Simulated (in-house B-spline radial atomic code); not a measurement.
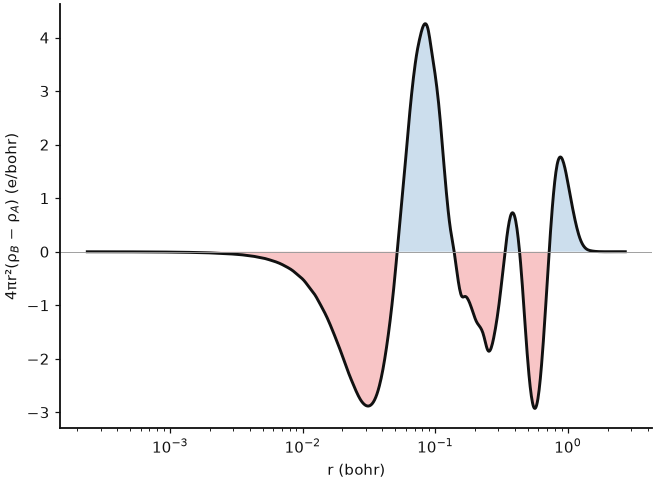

The polonium ion Po⁵⁹⁺ was computed in two configurations: [Ar] 3d6 5p1 (open shells shared over both j by 2j + 1); [Ne] 3s2 3p5 3d7 6f1 (open shells shared over both j by 2j + 1). All numbers are computed, not measured: Dirac-Hartree-Fock, average of configuration, Fermi nucleus, basis-set limit (an in-house B-spline radial code).

The plot shows the radial density of run B less that of run A; on the logarithmic r axis, areas aren't charges.

Q: Which run is A and which is B? Where does the charge move?

Answer: A is [Ar] 3d6 5p1 (open shells shared over both j by 2j + 1); B is [Ne] 3s2 3p5 3d7 6f1 (open shells shared over both j by 2j + 1). B holds 0.82 electrons more than A where the difference is positive (most at r = 0.085 bohr) and 0.82 electrons fewer where it is negative (most at r = 0.57 bohr), with no net change. The energy of B less that of A is 1537 eV.

Run times: of two timed runs behind this, the shorter took 0.53 s of wall time and the longer 0.72 s, on one thread (processor not recorded).
